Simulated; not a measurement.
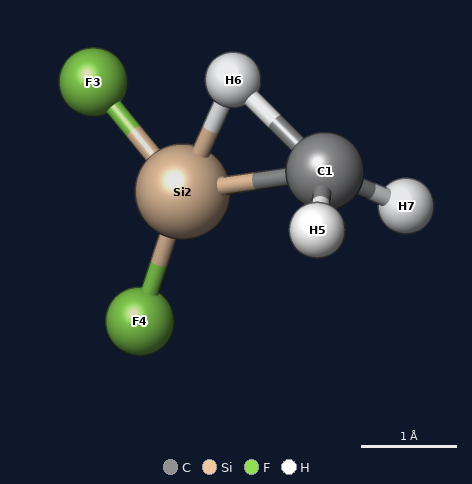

This is the input geometry for a relaxation of CH3F2Si (charge +1). A ball-and-stick model, seen from a free direction.



All numbers below come from RKS PBE-D4/def2-SVP.

The input:
```yaml
crystal:
  periodic: [false, false, false]
  atoms:
    - {symbol: C, position_ang: [-0.322174, 0.767321, -0.202880]}
    - {symbol: Si, position_ang: [0.368667, -0.833909, 0.237583]}
    - {symbol: F, position_ang: [1.535929, -1.016501, 1.216606]}
    - {symbol: F, position_ang: [-0.164831, -2.151071, -0.341592]}
    - {symbol: H, position_ang: [-0.228410, 0.901770, -1.287455]}
    - {symbol: H, position_ang: [0.768304, 0.465880, 0.646531]}
    - {symbol: H, position_ang: [-1.390116, 0.769039, 0.046601]}
basis:
  gaussian: {orbitals: def2-SVP}
total_charge: 1
hamiltonian: {xc: pbe, dispersion: d4}
relax: {f_tol: 0.03, max_steps: 250}
```

Command:
```bash
dft run in.yaml --threads 2 --pin off --events-out ev --progress --plain --max-ram 4352MiB
```

Q: What does the optimiser find from here?

A: The energy falls by 95.2 kcal/mol in 8 accepted moves (10 points after the start). Largest force component: 7.8 eV/Å at the start, 0.02 eV/Å at the end. The line search rejected the trial steps at points 5, 9 of the run, counted from 0. The largest move after the best rigid fit is that of H6, 1.01 Å. Largest moves by element: H 1.01 Å, F 0.35 Å, Si 0.20 Å, C 0.19 Å. Among the contacts that change: Si2–H6 1.420 → 2.430 Å, C1–H6 1.415 → 1.109 Å, Si2–F3 1.534 → 1.581 Å, C1–H5 1.097 → 1.113 Å. Bonds break, among them: Si2–H6 (1.42 → 2.43 Å).

Final geometry:

```xyz
7

C    -0.1869    0.6541   -0.1215
Si    0.3889   -1.0281    0.2356
F     1.5503   -1.3604    1.2549
F    -0.2295   -2.3140   -0.4449
H    -0.1295    0.8250   -1.2199
H     0.4296    1.3943    0.4285
H    -1.2555    0.7316    0.1827
```

The end point in the same view:

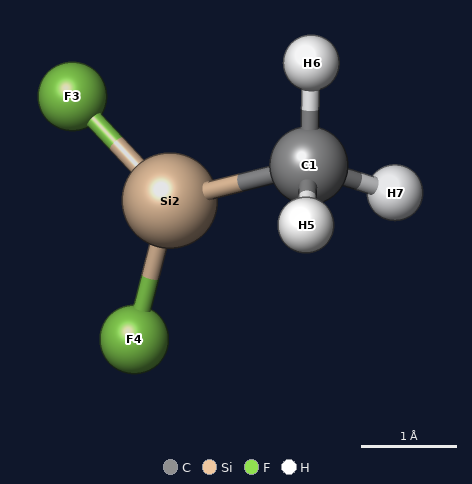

Timing: the run behind this (7 atoms in its input) needed 17 s of wall time on 2 threads of Intel Xeon Platinum 8259CL. The host was shared, and the program was a development build.
